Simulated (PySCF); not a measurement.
## Electronic structure of C$_{5}$H$_{9}$ClSSi in real space

```
atom    x (Å)    y (Å)    z (Å)
   C  -1.8921   0.2343   1.1134
   C  -1.1936   0.9966   0.2876
  Cl  -1.1138   2.7153   0.5700
   C  -0.4122   0.5732  -0.8872
   C  -0.7011  -0.7182  -1.6068
   C   0.5585  -0.5909  -0.8215
   S   0.7637  -1.5600   0.6754
  Si   2.0741  -0.2529   1.7639
   H  -1.9547  -0.8289   0.9733
   H  -2.4117   0.6472   1.9588
   H  -0.0826   1.4050  -1.4991
   H  -0.6400  -0.7291  -2.6847
   H  -1.4755  -1.3507  -1.2039
   H   1.4928  -0.4833  -1.3566
   H   2.3140  -0.9838   2.9933
   H   1.3915   1.0183   1.9545
   H   3.2756  -0.0798   0.9530
```

Geometry: GFN2-xTB.

Level of theory: PBE0/pcSseg-1, SCF density, gas phase, non-relativistic (PySCF 2.14.0).

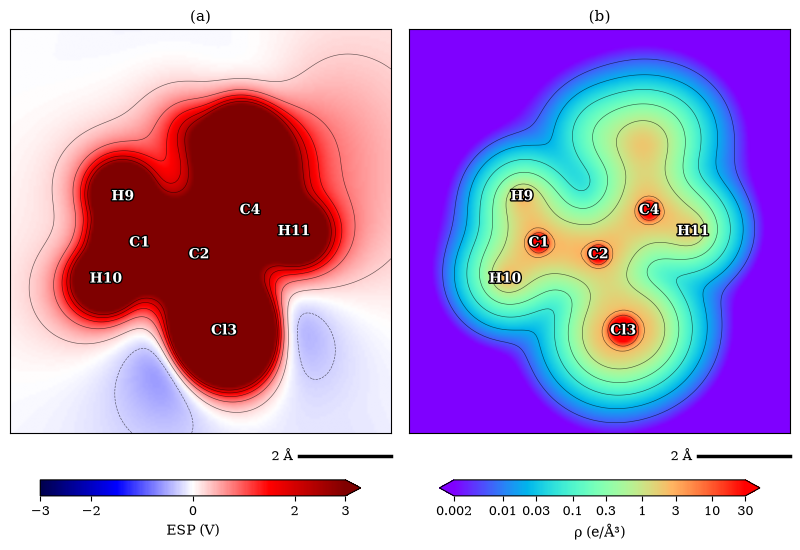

Figure 1. (a) electrostatic potential; (b) total electron density on the plane of atoms C2, C1 and H9.

Read the bonding off the picture.

Atoms in the plane: C, Cl and H.
C–C (1.32 Å): the density is about 2.3 e/Å³ at the midpoint.
C–Cl (1.74 Å): ρ is about 1.4 e/Å³ halfway.
C–H (1.07 Å): ρ is about 2.1 e/Å³ halfway.
C–C (1.47 Å): ρ is about 1.8 e/Å³ halfway.
In this plane, outside the dense part of the molecule, the potential is most negative (−0.6 V) near Cl3.

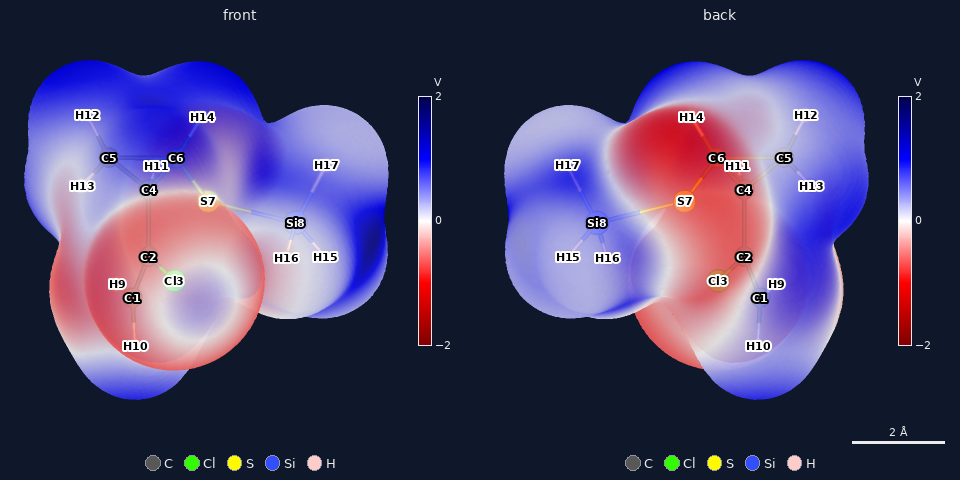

Figure 2. The molecular electrostatic potential painted on the density surface at 0.002 e/bohr³, seen from the front and from behind; the colour scale runs from red (negative) to blue (positive).

Describe the electrostatic potential map.

The most negative region (about −1.0 V, or −23 kcal/mol for a unit charge) lies over S7, the most positive (about +1.6 V, or +37 kcal/mol for a unit charge) over Si8. Cl3 shows a σ-hole: about +0.3 V, or +7 kcal/mol for a unit charge at the tip opposite its bond, against about −0.5 V, or −12 kcal/mol for a unit charge on its flanks.

How polar is the molecule by this calculation?

Its dipole moment is 1.10 D.

Time and hardware: the PBE0/pcSseg-1 NMR shielding run behind this (17 atoms in its input) needed 89 s of wall time on one thread of Arm Neoverse N1, with a peak memory of 0.9 GiB. The host was shared with other jobs, which can slow a run.
